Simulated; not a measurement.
# La on Al(110): the work function

The potential energy of an electron, averaged over planes parallel to the surface, for a clean slab of Al(110) and one with La on its upper face (PBE). Zero is each slab's Fermi level.

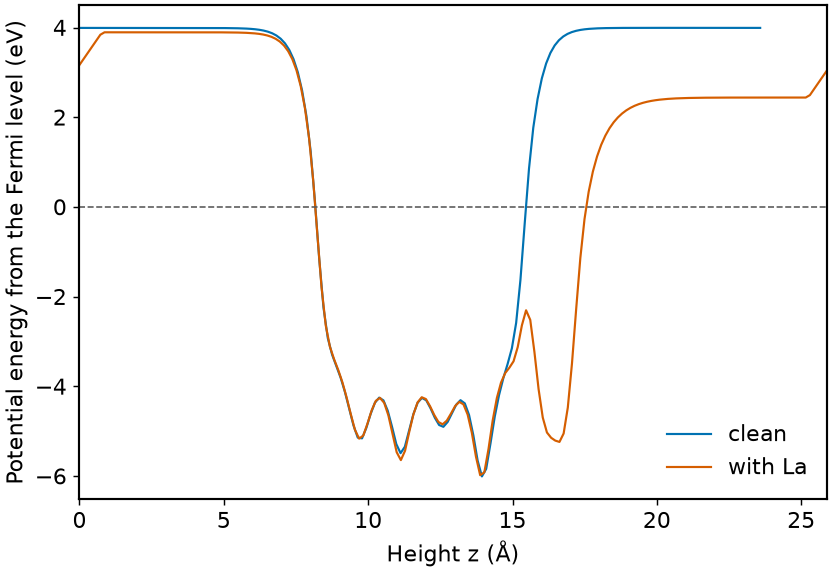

There is one La atom to 23.2 Å² of surface. La lowers the work function of the covered face from 3.99 to 2.44 eV; the bare lower face of the same slab stays at 3.90 eV. A drop means that the layer carries a dipole with its positive end outwards, of 0.20 e Å for each adsorbate. The slopes at the cell's edges are the counter-step of the dipole correction.

Values given without a source come from calculations.

What the underlying runs cost (PBE, cutoff 420 eV), all on 4 threads of Arm Neoverse V1, shared host:

| run | formula | atoms | k-mesh | wall time |
| --- | --- | --- | --- | --- |
| relaxation of atoms | Al | 5 | 8×10×1 | 7.8 s |
| relaxation of atoms and DOS | LaAl10 | 22 | 4×5×1 | 3.5 min |
